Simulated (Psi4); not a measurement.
# [SiH3]− (SMILES [SiH3-]), step by step

We compute a structure relaxation (singlet [SiH3]−, PBE/def2-SVPD), then a single-point energy (doublet SiH3, UPBE/def2-SVPD), then a structure relaxation (doublet SiH3, UPBE/def2-SVPD) of H3Si. 

The results are computed with Psi4 1.11.

### 1 The system as given

The species is [SiH3]− (4 atoms), meant as a singlet with charge -1. As SMILES, `[SiH3-]`. Geometry: relaxed at PBE0-D4/def2-TZVPD. The run starts from this shape.

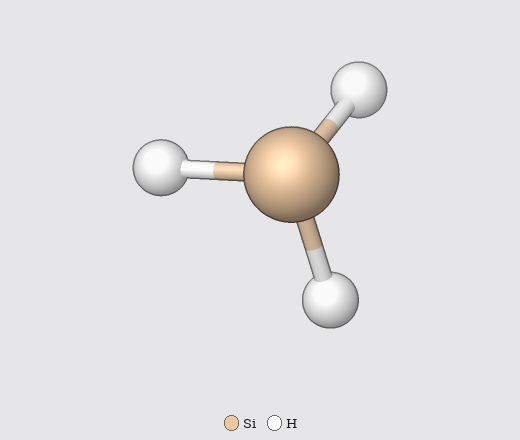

Viewed from a chosen angle; silicon light orange, hydrogen white.

### 2 A geometry optimisation at PBE/def2-SVPD (density fitting) (run 1)

Input file input.inp:

```
memory 1600 mb

molecule {
  -1 1
  Si     0.539700    -0.050700    -0.300900
  H      0.426600     0.622300     1.085900
  H     -0.298500    -1.283700     0.106800
  H     -0.667800     0.712200    -0.891800
  units angstrom
  symmetry c1
}

set basis def2-SVPD

e, wfn = optimize("pbe", return_wfn=True)
```

Run with:

```bash
psi4 -i input.inp -o input.out -n 1
```

input.out:

```text
[...]
  Running in c1 symmetry.
[...]
  Nuclear repulsion =   15.080983681715599
[...]
  Multiplicity = 1
[...]
  Nalpha       = 9
  Nbeta        = 9
[...]
    Number of basis functions: 48
[...]
   @DF-RKS iter   1:  -290.88453366989120   -2.36577e-01   7.51519e-03 ADIIS/DIIS
[...]
   @DF-RKS iter   6:  -291.01849589026983   -3.52429e-12   6.24266e-09 DIIS
[...]
  @DF-RKS Final Energy:  -291.01849589026983
   => Energetics <=
    Nuclear Repulsion Energy =             14.8952034519919483
    One-Electron Energy =                -436.6368940090904971
    Two-Electron Energy =                 152.6806660696476570
    DFT Exchange-Correlation Energy =     -21.9574714028189391
    Empirical Dispersion Energy =           0.0000000000000000
    VV10 Nonlocal Energy =                  0.0000000000000000
    Total Energy =                       -291.0184958902698327
[...]
 Multipole Moments:
 ------------------------------------------------------------------------------------
     Multipole            Electronic (a.u.)      Nuclear  (a.u.)        Total (a.u.)
 ------------------------------------------------------------------------------------
 L = 1.  Multiply by 2.5417464519 to convert [e a0] to [Debye]
 Dipole X            :          1.9769288           -1.9161252            0.0608036
 Dipole Y            :         -0.1857592            0.1800595           -0.0056997
 Dipole Z            :         -1.1024246            1.0685099           -0.0339147
 Magnitude           :                                                    0.0698554
[...]
  -Total Gradient:
     Atom            X                  Y                   Z
    ------   -----------------  -----------------  -----------------
       1        0.000035485720    -0.000002518667    -0.000021119489
       2        0.000006768247     0.000016889687     0.000036194991
       3       -0.000015743474    -0.000035939007     0.000007570512
       4       -0.000026209694     0.000020177794    -0.000023339908
[...]
    Final optimized geometry and variables:
    Molecular point group: c1
    Full point group: C1
    Geometry (in Angstrom), charge = -1, multiplicity = 1:
    SI           0.073691238605    -0.006924812838    -0.041093254851
    H           -0.076584193500     0.668235946383     1.363929397888
    H           -0.800243630522    -1.233993991932     0.386750409140
    H           -1.168819290072     0.757988813632    -0.609943136208
    Psi4 run time: 0:00:30.76
[...]
```

Standard output:

```text
Optimizer: Optimization complete!
```

Run time: 35 s. Hardware: 1 thread of Intel Xeon at 2.50GHz (Skylake/Cascade Lake), shared host; peak memory 0.35 GiB.

The path in brief:

| step | energy from the first frame kept (eV) | largest force (eV/Å) |
| --- | --- | --- |
| 0 | 0.0000 | 0.5849 |
| 1 | -0.0077 | 0.2513 |
| 2 | -0.0095 | 0.1140 |
| 3 | -0.0110 | 0.0357 |
| 4 | -0.0115 | 0.0021 |

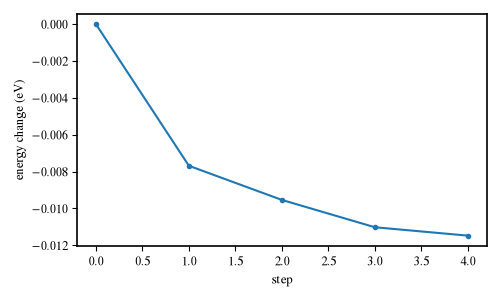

Energy along the run.

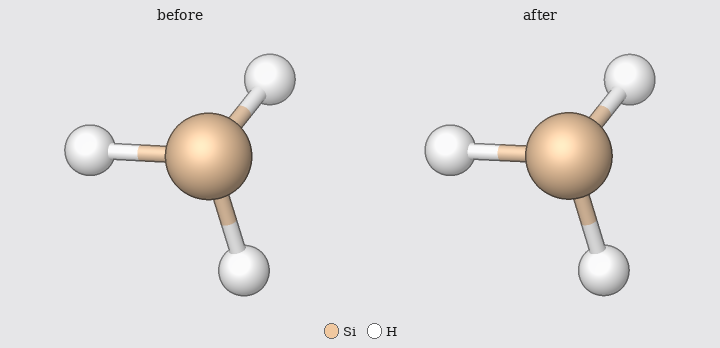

Before and after, at one scale.

After the run. Bond lengths: Si1–H2 1.566 Å, Si1–H3 1.566 Å, Si1–H4 1.566 Å. Angles: H2–Si1–H3 92.2°, H2–Si1–H4 92.2°, H3–Si1–H4 92.2°.

### 3 Doublet neutral SiH3: a single-point energy at UPBE/def2-SVPD (density fitting) (run 2)

Input file job.in:

```
memory 1600 MB

molecule molecule1 {
  0 2
  Si
  H 1 r2
  H 1 r3 2 a3
  H 1 r4 3 a4 2 d4

  r2 = 1.566051
  r3 = 1.56605
  a3 = 92.2435
  r4 = 1.566052
  a4 = 92.24584
  d4 = -92.33693
  symmetry c1
}

set basis def2-SVPD
set reference uks

E = energy("pbe")
```

Run with:

```bash
psi4 -i job.in -o job.out -n 1
```

job.out:

```text
[...]
  Running in c1 symmetry.
[...]
  Nuclear repulsion =   14.895196241979205
[...]
  Multiplicity = 2
[...]
  Nalpha       = 9
  Nbeta        = 8
[...]
    Number of basis functions: 48
[...]
   @DF-UKS iter   1:  -290.90400034006467   -2.66921e-01   4.65332e-03 ADIIS/DIIS
[...]
   @DF-UKS iter   6:  -290.95195690019801   -3.59924e-07   9.09580e-07 DIIS
[...]
   @S^2 Observed:                7.525294728E-01
[...]
    Orbital Energies [Eh]
    ---------------------
    Alpha Occupied:
       1A    -65.431526     2A     -5.081003     3A     -3.498478
       4A     -3.494396     5A     -3.494395     6A     -0.479531
       7A     -0.290467     8A     -0.290462     9A     -0.242721
    Alpha Virtual:
      10A     -0.022505    11A     -0.022503    12A     -0.001461
      13A      0.066013    14A      0.072287    15A      0.072289
      16A      0.128165    17A      0.142127    18A      0.142130
      19A      0.190965    20A      0.190966    21A      0.195176
      22A      0.259740    23A      0.259745    24A      0.274169
      25A      0.274173    26A      0.279413    27A      0.332607
[...]
  @DF-UKS Final Energy:  -290.95195690019801
   => Energetics <=
    Nuclear Repulsion Energy =             14.8951962419792050
    One-Electron Energy =                -431.9723449646553490
    Two-Electron Energy =                 147.8618957927423878
    DFT Exchange-Correlation Energy =     -21.7367039702642941
    Empirical Dispersion Energy =           0.0000000000000000
    VV10 Nonlocal Energy =                  0.0000000000000000
    Total Energy =                       -290.9519569001980130
[...]
 Multipole Moments:
 ------------------------------------------------------------------------------------
     Multipole            Electronic (a.u.)      Nuclear  (a.u.)        Total (a.u.)
 ------------------------------------------------------------------------------------
 L = 1.  Multiply by 2.5417464519 to convert [e a0] to [Debye]
 Dipole X            :         -1.5410217            1.3217124           -0.2193093
 Dipole Y            :         -1.4794139            1.2688640           -0.2105500
 Dipole Z            :         -1.4226037            1.2201388           -0.2024649
 Magnitude           :                                                    0.3652669
[...]
```

Wall time 15 s (1 thread of Intel Xeon at 2.50GHz (Skylake/Cascade Lake), shared host); peak memory 0.32 GiB.

### 4 Doublet neutral SiH3: a geometry optimisation at UPBE/def2-SVPD (density fitting) (run 3)

Input file h3si.in:

```
memory 1600 MB

molecule {
  0 2
  Si     0.543209    -0.051029    -0.302864
  H      0.392933     0.624132     1.102159
  H     -0.330726    -1.278098     0.124980
  H     -0.699302     0.713885    -0.871714
  symmetry c1
}

set reference uks
set geom_maxiter 50

optimize("pbe/def2-SVPD")
print_variables()
```

Run with:

```bash
psi4 h3si.in h3si.out -n 1
```

h3si.out:

```text
[...]
  Running in c1 symmetry.
[...]
  Nuclear repulsion =   14.895200073969372
[...]
  Multiplicity = 2
[...]
  Nalpha       = 9
  Nbeta        = 8
[...]
    Number of basis functions: 48
[...]
   @DF-UKS iter   1:  -290.90400031266751   -2.66921e-01   4.65332e-03 DIIS/ADIIS
[...]
   @DF-UKS iter   6:  -290.97505488765404   -7.38964e-13   3.08563e-09 DIIS
[...]
   @S^2 Observed:                7.525698396E-01
[...]
  @DF-UKS Final Energy:  -290.97505488765404
   => Energetics <=
    Nuclear Repulsion Energy =             15.4219944957943973
    One-Electron Energy =                -433.0849539923386828
    Two-Electron Energy =                 148.4646392078846020
    DFT Exchange-Correlation Energy =     -21.7767345989943770
    Empirical Dispersion Energy =           0.0000000000000000
    VV10 Nonlocal Energy =                  0.0000000000000000
    Total Energy =                       -290.9750548876540392
[...]
 Multipole Moments:
 ------------------------------------------------------------------------------------
     Multipole            Electronic (a.u.)      Nuclear  (a.u.)        Total (a.u.)
 ------------------------------------------------------------------------------------
 L = 1.  Multiply by 2.5417464519 to convert [e a0] to [Debye]
 Dipole X            :          1.0271667           -1.0153911            0.0117756
 Dipole Y            :         -0.0965315            0.0954243           -0.0011072
 Dipole Z            :         -0.5727574            0.5661978           -0.0065596
 Magnitude           :                                                    0.0135248
[...]
  -Total Gradient:
     Atom            X                  Y                   Z
    ------   -----------------  -----------------  -----------------
       1        0.000066252313    -0.000006614209    -0.000036541821
       2       -0.000029489033    -0.000004772140     0.000003249697
       3       -0.000021004344     0.000015704592     0.000012338880
       4       -0.000016568704    -0.000006271106     0.000022483445
[...]
```

The script printed:

```text
Optimizer: Optimization complete!
```

Run time: 79 s. Hardware: 1 thread of Intel Xeon at 2.50GHz (Skylake/Cascade Lake), shared host; peak memory 0.35 GiB.

The path in brief:

| step | energy from the first frame kept (eV) | largest force (eV/Å) |
| --- | --- | --- |
| 0 | 0.0000 | 3.3915 |
| 1 | -0.2108 | 2.2608 |
| 2 | -0.4848 | 0.7512 |
| 3 | -0.5979 | 0.3536 |
| 4 | -0.6247 | 0.1724 |
| 5 | -0.6281 | 0.0615 |
| 6 | -0.6285 | 0.0152 |
| 7 | -0.6285 | 0.0039 |

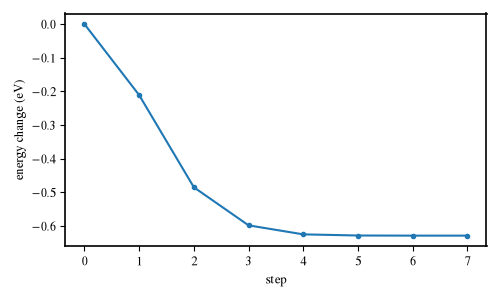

Energy along the run.

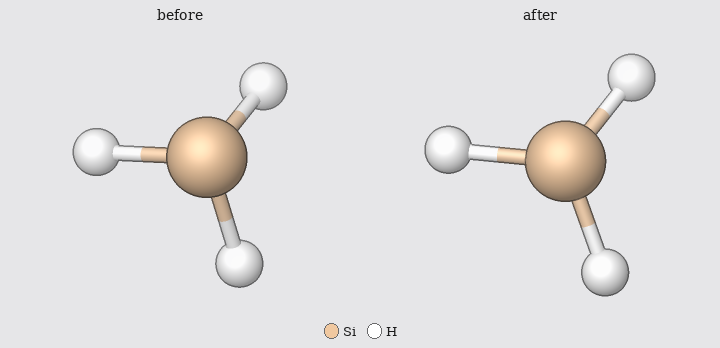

Before and after, at one scale.

After the run. Bond lengths: Si1–H2 1.504 Å, Si1–H3 1.504 Å, Si1–H4 1.504 Å. Angles: H2–Si1–H3 111.1°, H2–Si1–H4 111.1°, H3–Si1–H4 111.1°.

### 5 Results

| quantity | value |
| --- | --- |
| run 1, PBE/def2-SVPD: total energy at the end | -291.01850 Eh |
| run 1, PBE/def2-SVPD: HOMO energy | 1.29 eV |
| run 1, PBE/def2-SVPD: LUMO energy | 4.69 eV |
| run 1, PBE/def2-SVPD: HOMO–LUMO gap (to an unbound level, set by the basis) | 3.41 eV |
| doublet neutral SiH3, run 2: total energy | -290.95196 Eh |
| doublet neutral SiH3, run 2: dipole moment | 0.93 D |
| doublet neutral SiH3, run 2: HOMO energy (highest over α and β) | -6.60 eV |
| doublet neutral SiH3, run 2: LUMO energy (lowest over α and β) | -4.82 eV |
| doublet neutral SiH3, run 2: ⟨S²⟩ | 0.753 |
| doublet neutral SiH3, run 3: total energy at the end | -290.97505 Eh |
| doublet neutral SiH3, run 3: dipole moment | 0.03 D |
| doublet neutral SiH3, run 3: HOMO energy (highest over α and β) | -5.31 eV |
| doublet neutral SiH3, run 3: LUMO energy (lowest over α and β) | -3.47 eV |
| doublet neutral SiH3, run 3: ⟨S²⟩ | 0.753 |
| adiabatic ionisation energy (to the doublet neutral, no zero-point term) | 1.182 eV |

The adiabatic ionisation energy (to the doublet neutral, no zero-point term) is 1.18 eV (114 kJ/mol). The optimisation (run 1, PBE/def2-SVPD) took 5 steps and changed the energy by -0.011 eV. The HOMO (run 1, PBE/def2-SVPD) lies at positive energy, 1.29 eV, as semi-local functionals often give for anions; only total energies tell whether the electron is bound. The optimisation (doublet neutral SiH3, run 3) took 8 steps and changed the energy by -0.629 eV.
